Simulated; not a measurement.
**Si2H4: single-point calculation**

System: Si2H4.
Method: r2SCAN/def2-SVP, RKS.

The geometry was optimised with B3LYP/def2-SVP.

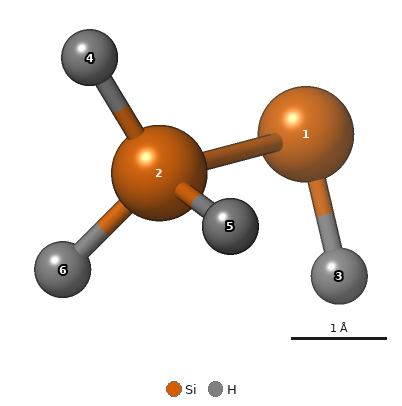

**Figure 1.** The structure as given in the input (ball-and-stick view, seen at a tilt; atoms are numbered from 1 in the order of the input).

## The input
```yaml
crystal:
  periodic: [false, false, false]
  atoms:
    - {symbol: Si, position_ang: [0.596833, -0.135664, -0.880325]}
    - {symbol: Si, position_ang: [0.972301, -0.999247, 1.338299]}
    - {symbol: H, position_ang: [1.954736, 0.571813, -0.791183]}
    - {symbol: H, position_ang: [-0.129383, -1.867884, 1.853086]}
    - {symbol: H, position_ang: [1.138215, 0.145331, 2.293212]}
    - {symbol: H, position_ang: [2.238299, -1.802750, 1.358211]}
basis:
  gaussian: {orbitals: def2-SVP}
hamiltonian: {xc: r2scan}
magnetization: {spin_polarized: false}
```

Launch command:
```bash
dft run molecule.yaml --threads 1 --pin off --max-ram 3480MiB --events-out events.jsonl --progress --plain --runs-dir runs
```

## The program's output
```
Functional definition: r2SCAN
  name "r2SCAN"
  parameter k0 = 0.174
  parameter k1 = 0.065
  parameter a1 = 4.9479
  exchange = r2scan_x(k0 = k0, k1 = k1, a1 = a1)
  correlation = r2scan_c
624 factors; their error is unknown
mean field evaluation 1: about -15810.8082 eV, gradient 1.2e1 eV
mean field evaluation 2: about -15810.9083 eV, gradient 1.1e1 eV
mean field evaluation 4: about -15811.4782 eV, gradient 2.3e-1 eV
mean field evaluation 8: about -15811.4129 eV, gradient 1.4e-1 eV
mean field -15811.41293770 eV, -581.0587081000 hartree, gradient 4.5e-5 eV, S^2 0.000000; 0 other end points of the search recorded, 0 dependent functions left out
reference -15811.41294660 eV, -581.0587084271 hartree; 16, 16 occupied and 40, 40 virtual orbitals, 624 factors
Total energy: -15811.41294660 eV, -581.0587084271 hartree
```

## Summary

- outcome: converged
- total energy: −581.058708 hartree
- basis functions: 56
- SCF solution under orbital rotations: stable
- hardware: 1 thread of Arm Neoverse V2, 24 GiB of memory available, shared host
- wall time: 1.9 s
- peak memory: 0.095 GiB
